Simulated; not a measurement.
# Where Si sits on Al(100)

Si atoms on one face of an Al(100) slab of four planes, one for every nine atoms of the outermost plane. The atoms were relaxed with LDA. Deeper planes are drawn paler.

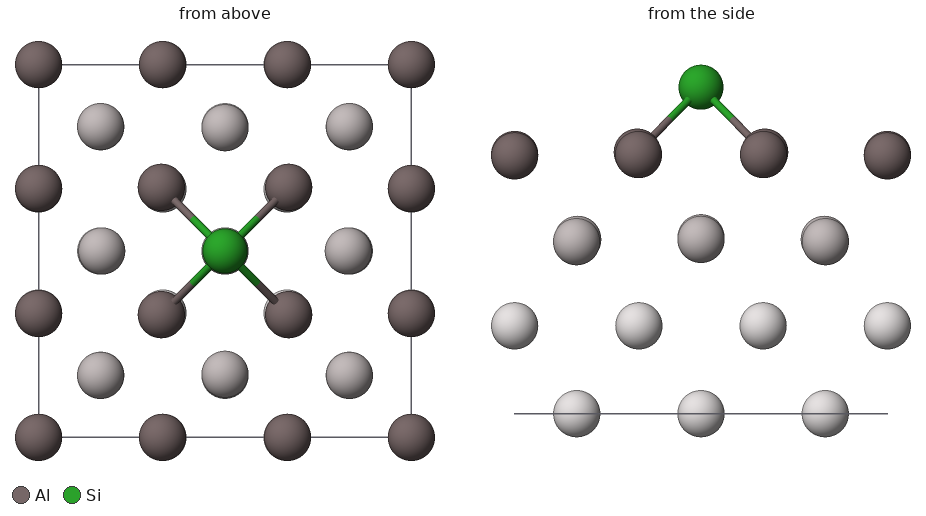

Each Si sits in a hollow between four atoms, 1.53 Å above the outermost plane of Al, with Si–Al distances of 2.56 Å. Whether another site would be lower in energy isn't told by this run.

Measured cost: 2.7 min on 4 threads of Arm Neoverse V2, shared host (relaxation of atoms, LDA, Al36Si, 37 atoms, k-mesh 4×4×1, cutoff 420 eV).
